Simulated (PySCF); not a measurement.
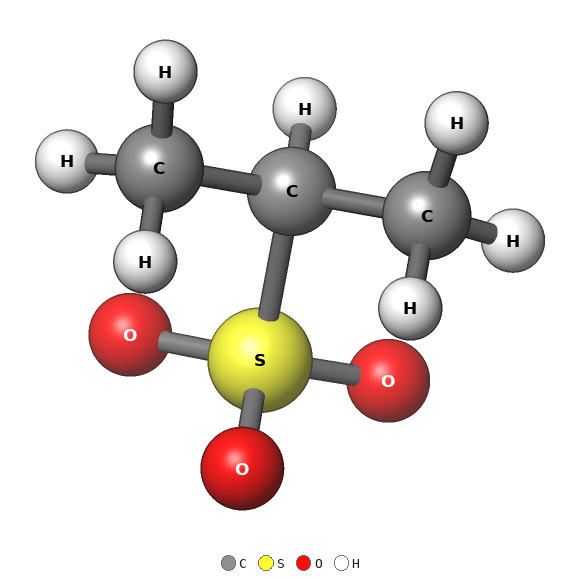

State: charge −1, singlet. The geometry was computed by an optimisation with GFN2-xTB. No frequency run is at hand to confirm it as a minimum. Properties computed with CAM-B3LYP/def2-SVPD, gas phase (PySCF 2.14.0).

Computed properties:

The species is C3H7O3S(-) (`CC(C)S(=O)(=O)[O-]`).
- HOMO energy (Kohn–Sham orbital): −3.78 eV
- mean static polarisability: 73.3 bohr³

The TDDFT CAM-B3LYP/def2-SVPD run behind this (14 atoms in its input) needed 36 s of wall time on one thread (processor not recorded).
